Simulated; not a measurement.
**C3H6FGa: single-point calculation**

- system: C3H6FGa, SMILES C=[CH][Ga]([CH3])[F]
- method: RKS r2SCAN-d4/LANL2DZ

The geometry comes from this level: PBE0-D4/def2-TZVP.

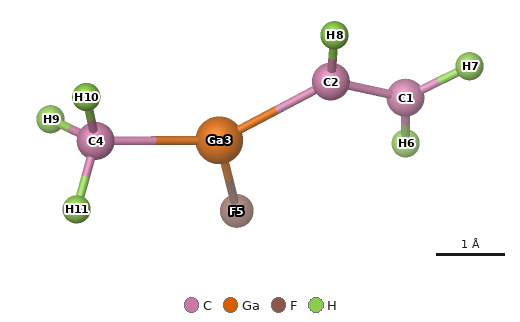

**Figure 1.** The input geometry (ball-and-stick view, seen at a tilt; atoms are numbered from 1 in the order of the input). Sticks mark near contacts.

Input:
```yaml
crystal:
  periodic: [false, false, false]
  atoms:
    - {symbol: C, position_ang: [-1.013372, 1.897837, 1.117304]}
    - {symbol: C, position_ang: [-0.859729, 0.582314, 0.973311]}
    - {symbol: Ga, position_ang: [0.338766, -0.105004, -0.388116]}
    - {symbol: C, position_ang: [0.912726, -1.863526, -1.002080]}
    - {symbol: F, position_ang: [1.081963, 1.236689, -1.280699]}
    - {symbol: H, position_ang: [-0.480366, 2.604327, 0.487121]}
    - {symbol: H, position_ang: [-1.674198, 2.325608, 1.868466]}
    - {symbol: H, position_ang: [-1.416563, -0.081250, 1.631732]}
    - {symbol: H, position_ang: [0.670504, -1.976889, -2.061025]}
    - {symbol: H, position_ang: [0.442993, -2.673087, -0.442865]}
    - {symbol: H, position_ang: [1.997286, -1.947009, -0.903149]}
basis:
  gaussian: {orbitals: LANL2DZ}
hamiltonian: {xc: {name: r2SCAN}, dispersion: d4}
output: {forces: true}
```

Hardware: 4 threads of Arm Neoverse V2, 23 GiB of memory available, shared host.

Command:
```bash
dft run in.yaml --threads 4 --pin off --events-out ev --progress --plain --max-ram 10444MiB
```

Output:
```
Error: [file] can't be read: No such file or directory (os error 2)
```

What the run reported:

| quantity | value |
| --- | --- |
| outcome | refused by the program |

Diagnosis:

This input holds a deliberate fault: basis. The program refused the input: “[file] can't be read: No such file or directory (os error 2)”

Time and hardware: the run behind this (11 atoms in its input) lasted 0.05 s of wall time on 4 threads of Arm Neoverse V2. The machine was shared, and the program was a development build.
